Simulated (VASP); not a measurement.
## Geometry relaxation of HfZrSe3 (part 1 of 4)

- system: HfZrSe3 (P4mm, 5 atoms in the cell)
- method: Kohn-Sham DFT of a periodic cell, PBE, VASP PAW PBE potentials, recommended, no spin polarisation (VASP 6.6.1)

The structure was built on a prototype by a generator; it need not be a known phase. The run did not end well.

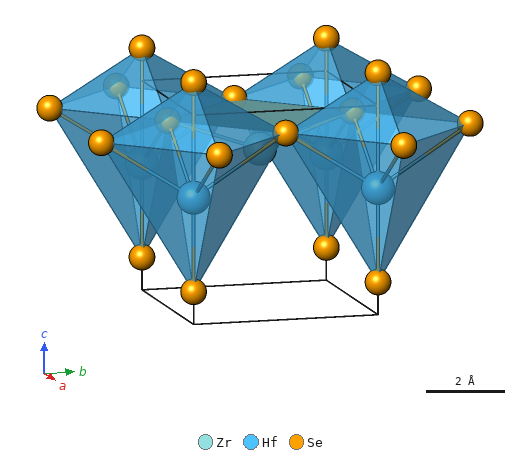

The starting structure (polyhedral view of the cell of the calculation, seen slightly off an axis; polyhedra are completed across the faces of the cell).

INCAR:
```
SYSTEM = HfZrSe3
ALGO     = Fast           ! electronic algorithm
EDIFF    = 1E-4           ! SCF threshold, eV
EDIFFG   = -0.08          ! ionic threshold
ENCUT    = 520            ! plane-wave cutoff, eV
GGA      = PE             ! functional
IBRION   = 2              ! ionic algorithm
ISIF     = 3              ! what is computed and relaxed
ISMEAR   = 0              ! smearing method
KPAR     = 2            
LASPH    = .True.         ! aspherical terms in the spheres
LCHARG   = .False.        ! write CHGCAR
LREAL    = .False.        ! projectors in reciprocal space
LWAVE    = .False.        ! write WAVECAR
NELM     = 60             ! most SCF steps
NSW      = 24             ! ionic steps
PREC     = Normal         ! precision mode
SIGMA    = 0.15           ! smearing width, eV
```

KPOINTS:
```
k-points
0
Gamma
  3 3 3
  0 0 0
```

POSCAR:
```
HfZrSe3
1.0
    4.9301820600      0.0000000000      0.0000000000
    0.0000000000      4.9301820600      0.0000000000
    0.0000000000      0.0000000000      5.4833585400
Zr Hf Se
1 1 3
Direct
    0.5000000000      0.5000000000      0.7337865600
    0.0000000000      0.0000000000      0.6058511700
    0.5000000000      0.0000000000      0.8915722500
    0.0000000000      0.5000000000      0.8915722500
    0.0000000000      0.0000000000      0.1562769500
```

Run as:
```bash
cat potpaw_PBE.64/Zr_sv/POTCAR potpaw_PBE.64/Hf_pv/POTCAR potpaw_PBE.64/Se/POTCAR > POTCAR
mpirun -np 2 vasp_std > vasp.out
```

OSZICAR:
```
N       E                     dE             d eps       ncg     rms          rms(c)
DAV:   1     0.270293066806E+03    0.27029E+03   -0.19681E+04   288   0.148E+03
DAV:   2    -0.100021902629E+02   -0.28030E+03   -0.27689E+03   336   0.353E+02
DAV:   3    -0.321982075638E+02   -0.22196E+02   -0.22080E+02   496   0.781E+01
DAV:   4    -0.331804473821E+02   -0.98224E+00   -0.98065E+00   424   0.143E+01
DAV:   5    -0.332382332665E+02   -0.57786E-01   -0.57784E-01   440   0.222E+00    0.352E+01
RMM:   6    -0.310605266363E+02    0.21777E+01   -0.77402E+00   350   0.106E+01    0.251E+01
RMM:   7    -0.310469465498E+02    0.13580E-01   -0.28341E+00   376   0.698E+00    0.905E+00
RMM:   8    -0.310354913096E+02    0.11455E-01   -0.31138E-01   385   0.298E+00    0.746E-01
RMM:   9    -0.310367398452E+02   -0.12485E-02   -0.12149E-01   426   0.132E+00    0.596E-01
RMM:  10    -0.310357644481E+02    0.97540E-03   -0.25598E-02   418   0.701E-01    0.262E-01
RMM:  11    -0.310365217162E+02   -0.75727E-03   -0.12424E-02   405   0.515E-01    0.167E-01
RMM:  12    -0.310365433263E+02   -0.21610E-04   -0.46615E-03   383   0.302E-01    0.424E-02
RMM:  13    -0.310367548410E+02   -0.21151E-03   -0.20015E-03   320   0.174E-01    0.260E-02
RMM:  14    -0.310368345918E+02   -0.79751E-04   -0.75899E-04   263   0.111E-01
   1 F= -.31036835E+02 E0= -.31004291E+02  d E =-.310368E+02
       N       E                     dE             d eps       ncg     rms          rms(c)
DAV:   1    -0.321326402376E+02   -0.10959E+01   -0.74186E+01   288   0.557E+01    0.570E+00
RMM:   2    -0.318371043027E+02    0.29554E+00   -0.32070E+00   338   0.117E+01    0.348E+00
RMM:   3    -0.317332117924E+02    0.10389E+00   -0.84150E-01   354   0.546E+00    0.240E+00
RMM:   4    -0.317266999678E+02    0.65118E-02   -0.26022E-01   388   0.260E+00    0.969E-01
RMM:   5    -0.317304660366E+02   -0.37661E-02   -0.61816E-02   426   0.112E+00    0.551E-01
RMM:   6    -0.317319574626E+02   -0.14914E-02   -0.16377E-02   433   0.530E-01    0.314E-01
RMM:   7    -0.317325397782E+02   -0.58232E-03   -0.67323E-03   418   0.288E-01    0.590E-02
RMM:   8    -0.317327529300E+02   -0.21315E-03   -0.26496E-03   318   0.165E-01    0.298E-02
RMM:   9    -0.317328547918E+02   -0.10186E-03   -0.11575E-03   263   0.103E-01    0.176E-02
RMM:  10    -0.317329019359E+02   -0.47144E-04   -0.57633E-04   262   0.849E-02
   2 F= -.31732902E+02 E0= -.31710018E+02  d E =-.696067E+00
       N       E                     dE             d eps       ncg     rms          rms(c)
DAV:   1    -0.327268986916E+02   -0.99404E+00   -0.11845E+02   288   0.701E+01    0.739E+00
RMM:   2    -0.322426633798E+02    0.48424E+00   -0.51813E+00   335   0.150E+01    0.452E+00
RMM:   3    -0.320715445330E+02    0.17112E+00   -0.13607E+00   358   0.690E+00    0.339E+00
RMM:   4    -0.320487467495E+02    0.22798E-01   -0.52602E-01   367   0.356E+00    0.999E-01
RMM:   5    -0.320566770585E+02   -0.79303E-02   -0.12300E-01   424   0.154E+00    0.805E-01
RMM:   6    -0.320598103511E+02   -0.31333E-02   -0.35990E-02   431   0.720E-01    0.535E-01
RMM:   7    -0.320611465401E+02   -0.13362E-02   -0.16072E-02   401   0.408E-01    0.153E-01
RMM:   8    -0.320615141063E+02   -0.36757E-03   -0.61559E-03   376   0.244E-01    0.829E-02
RMM:   9    -0.320617557159E+02   -0.24161E-03   -0.29137E-03   311   0.149E-01    0.363E-02
RMM:  10    -0.320618640912E+02   -0.10838E-03   -0.12005E-03   272   0.104E-01    0.199E-02
RMM:  11    -0.320619198673E+02   -0.55776E-04   -0.64015E-04   225   0.801E-02
   3 F= -.32061920E+02 E0= -.32037529E+02  d E =-.102509E+01
       N       E                     dE             d eps       ncg     rms          rms(c)
DAV:   1    -0.320962026533E+02   -0.34339E-01   -0.62711E+01   304   0.443E+01    0.616E+00
RMM:   2    -0.323582742891E+02   -0.26207E+00   -0.30663E+00   326   0.952E+00    0.240E+00
RMM:   3    -0.324086783610E+02   -0.50404E-01   -0.52428E-01   402   0.388E+00    0.121E+00
RMM:   4    -0.324106668393E+02   -0.19885E-02   -0.76159E-02   373   0.143E+00    0.552E-01
RMM:   5    -0.324123612041E+02   -0.16944E-02   -0.22268E-02   370   0.686E-01    0.320E-01
RMM:   6    -0.324133108354E+02   -0.94963E-03   -0.13143E-02   377   0.423E-01    0.308E-01
RMM:   7    -0.324126498428E+02    0.66099E-03   -0.46486E-03   327   0.260E-01    0.928E-02
RMM:   8    -0.324127453713E+02   -0.95529E-04   -0.12864E-03   309   0.132E-01    0.588E-02
RMM:   9    -0.324127678101E+02   -0.22439E-04   -0.38459E-04   217   0.705E-02
   4 F= -.32412768E+02 E0= -.32391490E+02  d E =-.350848E+00
       N       E                     dE             d eps       ncg     rms          rms(c)
DAV:   1    -0.322904963029E+02    0.12225E+00   -0.48310E+01   304   0.385E+01    0.484E+00
RMM:   2    -0.324707603225E+02   -0.18026E+00   -0.20918E+00   338   0.801E+00    0.198E+00
RMM:   3    -0.325101791865E+02   -0.39419E-01   -0.40143E-01   407   0.331E+00    0.943E-01
RMM:   4    -0.325120413298E+02   -0.18621E-02   -0.56429E-02   369   0.123E+00    0.611E-01
RMM:   5    -0.325136059164E+02   -0.15646E-02   -0.20365E-02   365   0.612E-01    0.368E-01
RMM:   6    -0.325142989735E+02   -0.69306E-03   -0.87186E-03   386   0.349E-01    0.303E-01
RMM:   7    -0.325139612899E+02    0.33768E-03   -0.20195E-03   321   0.185E-01    0.159E-01
RMM:   8    -0.325139961786E+02   -0.34889E-04   -0.16896E-03   321   0.123E-01    0.460E-02
RMM:   9    -0.325140166824E+02   -0.20504E-04   -0.41686E-04   217   0.642E-02
   5 F= -.32514017E+02 E0= -.32492947E+02  d E =-.452097E+00
       N       E                     dE             d eps       ncg     rms          rms(c)
DAV:   1    -0.325117748849E+02    0.22213E-02   -0.75860E-01   376   0.483E+00    0.529E-01
RMM:   2    -0.325150863526E+02   -0.33115E-02   -0.36029E-02   330   0.989E-01    0.225E-01
RMM:   3    -0.325156564879E+02   -0.57014E-03   -0.57344E-03   371   0.399E-01    0.924E-02
RMM:   4    -0.325157135557E+02   -0.57068E-04   -0.86561E-04   271   0.148E-01
   6 F= -.32515714E+02 E0= -.32494422E+02  d E =-.453794E+00
       N       E                     dE             d eps       ncg     rms          rms(c)
DAV:   1    -0.326732400130E+02   -0.15758E+00   -0.65935E+00   304   0.179E+01    0.461E+00
RMM:   2    -0.325856835251E+02    0.87556E-01   -0.34834E-01   324   0.402E+00    0.180E+00
RMM:   3    -0.325653395200E+02    0.20344E-01   -0.16937E-01   325   0.230E+00    0.568E-01
RMM:   4    -0.325687464404E+02   -0.34069E-02   -0.43023E-02   404   0.975E-01    0.332E-01
RMM:   5    -0.325694956589E+02   -0.74922E-03   -0.72840E-03   413   0.382E-01    0.234E-01
RMM:   6    -0.325697825585E+02   -0.28690E-03   -0.18330E-03   364   0.215E-01    0.596E-02
RMM:   7    -0.325698309477E+02   -0.48389E-04   -0.75611E-04   262   0.128E-01
   7 F= -.32569831E+02 E0= -.32549040E+02  d E =-.541174E-01
       N       E                     dE             d eps       ncg     rms          rms(c)
DAV:   1    -0.325818483191E+02   -0.12066E-01   -0.56330E-01   352   0.521E+00    0.141E+00
RMM:   2    -0.325742171080E+02    0.76312E-02   -0.29712E-02   327   0.117E+00    0.538E-01
RMM:   3    -0.325726772397E+02    0.15399E-02   -0.15052E-02   337   0.650E-01    0.151E-01
RMM:   4    -0.325729147776E+02   -0.23754E-03   -0.32779E-03   384   0.272E-01    0.922E-02
RMM:   5    -0.325729821646E+02   -0.67387E-04   -0.66806E-04   259   0.114E-01
   8 F= -.32572982E+02 E0= -.32552334E+02  d E =-.572686E-01
       N       E                     dE             d eps       ncg     rms          rms(c)
DAV:   1    -0.325972369333E+02   -0.24322E-01   -0.22600E+00   288   0.105E+01    0.109E+00
RMM:   2    -0.325973800333E+02   -0.14310E-03   -0.72596E-02   304   0.189E+00    0.460E-01
RMM:   3    -0.325962944926E+02    0.10855E-02   -0.16479E-02   326   0.761E-01    0.189E-01
RMM:   4    -0.325966580207E+02   -0.36353E-03   -0.41768E-03   374   0.305E-01    0.189E-01
RMM:   5    -0.325967055659E+02   -0.47545E-04   -0.73701E-04   275   0.121E-01
   9 F= -.32596706E+02 E0= -.32576342E+02  d E =-.237234E-01
       N       E                     dE             d eps       ncg     rms          rms(c)
DAV:   1    -0.326167993625E+02   -0.20141E-01   -0.92216E+00   288   0.212E+01    0.219E+00
RMM:   2    -0.326182869847E+02   -0.14876E-02   -0.31010E-01   303   0.385E+00    0.935E-01
RMM:   3    -0.326132547526E+02    0.50322E-02   -0.68651E-02   329   0.155E+00    0.385E-01
RMM:   4    -0.326148803998E+02   -0.16256E-02   -0.18311E-02   384   0.629E-01    0.396E-01
RMM:   5    -0.326151204293E+02   -0.24003E-03   -0.32445E-03   370   0.246E-01    0.259E-01
RMM:   6    -0.326152033684E+02   -0.82939E-04   -0.12030E-03   295   0.141E-01    0.340E-02
RMM:   7    -0.326152318538E+02   -0.28485E-04   -0.37381E-04   214   0.768E-02
  10 F= -.32615232E+02 E0= -.32594801E+02  d E =-.422497E-01
       N       E                     dE             d eps       ncg     rms          rms(c)
DAV:   1    -0.326349640763E+02   -0.19761E-01   -0.99862E-01   304   0.740E+00    0.963E-01
RMM:   2    -0.326301559520E+02    0.48081E-02   -0.33763E-02   311   0.132E+00    0.371E-01
RMM:   3    -0.326283705751E+02    0.17854E-02   -0.13330E-02   328   0.609E-01    0.991E-02
RMM:   4    -0.326285667536E+02   -0.19618E-03   -0.30068E-03   366   0.249E-01    0.870E-02
RMM:   5    -0.326286343744E+02   -0.67621E-04   -0.86860E-04   267   0.114E-01
  11 F= -.32628634E+02 E0= -.32608224E+02  d E =-.134025E-01
       N       E                     dE             d eps       ncg     rms          rms(c)
DAV:   1    -0.327143926606E+02   -0.85826E-01   -0.88598E+00   288   0.220E+01    0.267E+00
RMM:   2    -0.326721999780E+02    0.42193E-01   -0.30744E-01   309   0.396E+00    0.103E+00
RMM:   3    -0.326561768397E+02    0.16023E-01   -0.11624E-01   332   0.179E+00    0.281E-01
RMM:   4    -0.326580048238E+02   -0.18280E-02   -0.27108E-02   381   0.744E-01    0.236E-01
RMM:   5    -0.326586867653E+02   -0.68194E-03   -0.83863E-03   407   0.354E-01    0.101E-01
RMM:   6    -0.326590373666E+02   -0.35060E-03   -0.37539E-03   328   0.177E-01    0.426E-02
RMM:   7    -0.326592016710E+02   -0.16430E-03   -0.17688E-03   242   0.103E-01    0.149E-02
RMM:   8    -0.326592907112E+02   -0.89040E-04   -0.10043E-03   230   0.751E-02    0.769E-03
RMM:   9    -0.326593372949E+02   -0.46584E-04   -0.55133E-04   178   0.546E-02
  12 F= -.32659337E+02 E0= -.32638986E+02  d E =-.441054E-01
       N       E                     dE             d eps       ncg     rms          rms(c)
DAV:   1    -0.328829051752E+02   -0.22361E+00   -0.34828E+01   288   0.434E+01    0.484E+00
RMM:   2    -0.327322104132E+02    0.15069E+00   -0.12731E+00   311   0.798E+00    0.194E+00
RMM:   3    -0.326706609250E+02    0.61549E-01   -0.43400E-01   328   0.350E+00    0.526E-01
RMM:   4    -0.326770646140E+02   -0.64037E-02   -0.97561E-02   398   0.142E+00    0.461E-01
RMM:   5    -0.326793813988E+02   -0.23168E-02   -0.27651E-02   415   0.665E-01    0.183E-01
RMM:   6    -0.326805108912E+02   -0.11295E-02   -0.12867E-02   407   0.355E-01    0.797E-02
RMM:   7    -0.326810735094E+02   -0.56262E-03   -0.58017E-03   326   0.201E-01    0.393E-02
RMM:   8    -0.326813727694E+02   -0.29926E-03   -0.31372E-03   265   0.131E-01    0.123E-02
RMM:   9    -0.326815384240E+02   -0.16565E-03   -0.18189E-03   235   0.951E-02    0.854E-03
RMM:  10    -0.326816315869E+02   -0.93163E-04   -0.10689E-03   199   0.745E-02    0.786E-03
RMM:  11    -0.326816908982E+02   -0.59311E-04   -0.69743E-04   165   0.612E-02
  13 F= -.32681691E+02 E0= -.32661224E+02  d E =-.664590E-01
       N       E                     dE             d eps       ncg     rms          rms(c)
DAV:   1    -0.327628455405E+02   -0.81214E-01   -0.61796E+00   296   0.183E+01    0.250E+00
RMM:   2    -0.327162588734E+02    0.46587E-01   -0.22124E-01   321   0.322E+00    0.100E+00
RMM:   3    -0.327040784960E+02    0.12180E-01   -0.10104E-01   343   0.159E+00    0.313E-01
RMM:   4    -0.327051689916E+02   -0.10905E-02   -0.23906E-02   397   0.694E-01    0.194E-01
RMM:   5    -0.327058466646E+02   -0.67767E-03   -0.77953E-03   405   0.331E-01    0.128E-01
RMM:   6    -0.327061197856E+02   -0.27312E-03   -0.30644E-03   314   0.173E-01    0.717E-02
RMM:   7    -0.327062548449E+02   -0.13506E-03   -0.14536E-03   259   0.105E-01    0.339E-02
RMM:   8    -0.327063198998E+02   -0.65055E-04   -0.75497E-04   226   0.785E-02
  14 F= -.32706320E+02 E0= -.32686692E+02  d E =-.246290E-01
       N       E                     dE             d eps       ncg     rms          rms(c)
DAV:   1    -0.327362485315E+02   -0.29994E-01   -0.23817E+00   368   0.113E+01    0.160E+00
RMM:   2    -0.327175205183E+02    0.18728E-01   -0.85675E-02   320   0.197E+00    0.615E-01
RMM:   3    -0.327131719530E+02    0.43486E-02   -0.36990E-02   346   0.950E-01    0.184E-01
RMM:   4    -0.327132886596E+02   -0.11671E-03   -0.77472E-03   383   0.424E-01    0.107E-01
RMM:   5    -0.327135097030E+02   -0.22104E-03   -0.25395E-03   343   0.202E-01    0.878E-02
RMM:   6    -0.327135985322E+02   -0.88829E-04   -0.90714E-04   268   0.107E-01
  15 F= -.32713599E+02 E0= -.32694495E+02  d E =-.319076E-01
       N       E                     dE             d eps       ncg     rms          rms(c)
DAV:   1    -0.327968250823E+02   -0.83315E-01   -0.94799E+00   288   0.226E+01    0.334E+00
RMM:   2    -0.327236960499E+02    0.73129E-01   -0.34108E-01   316   0.400E+00    0.131E+00
RMM:   3    -0.327051613326E+02    0.18535E-01   -0.14666E-01   347   0.196E+00    0.427E-01
RMM:   4    -0.327068153780E+02   -0.16540E-02   -0.35805E-02   400   0.860E-01    0.262E-01
RMM:   5    -0.327077641172E+02   -0.94874E-03   -0.10895E-02   419   0.401E-01    0.167E-01
RMM:   6    -0.327081485534E+02   -0.38444E-03   -0.41141E-03   348   0.216E-01    0.732E-02
RMM:   7    -0.327083217521E+02   -0.17320E-03   -0.18352E-03   280   0.128E-01    0.354E-02
RMM:   8    -0.327084162558E+02   -0.94504E-04   -0.10289E-03   251   0.919E-02    0.742E-03
RMM:   9    -0.327084588469E+02   -0.42591E-04   -0.52545E-04   204   0.666E-02
  16 F= -.32708459E+02 E0= -.32690454E+02  d E =-.267679E-01
       N       E                     dE             d eps       ncg     rms          rms(c)
DAV:   1    -0.327568684532E+02   -0.48452E-01   -0.45326E+00   296   0.156E+01    0.229E+00
RMM:   2    -0.327229254864E+02    0.33943E-01   -0.15409E-01   319   0.274E+00    0.914E-01
RMM:   3    -0.327137337475E+02    0.91917E-02   -0.65984E-02   341   0.138E+00    0.272E-01
RMM:   4    -0.327144263154E+02   -0.69257E-03   -0.14746E-02   393   0.570E-01    0.193E-01
RMM:   5    -0.327147388683E+02   -0.31255E-03   -0.42342E-03   380   0.259E-01    0.112E-01
RMM:   6    -0.327148396786E+02   -0.10081E-03   -0.14473E-03   276   0.132E-01    0.605E-02
RMM:   7    -0.327148822459E+02   -0.42567E-04   -0.50121E-04   228   0.769E-02
  17 F= -.32714882E+02 E0= -.32696157E+02  d E =-.331913E-01
```

The PBE cell relaxation behind this (5 atoms in its input) lasted 98 s of wall time on 2 MPI ranks of Intel Xeon Platinum 8488C (Sapphire Rapids). The host was shared with other jobs, which can slow a run.
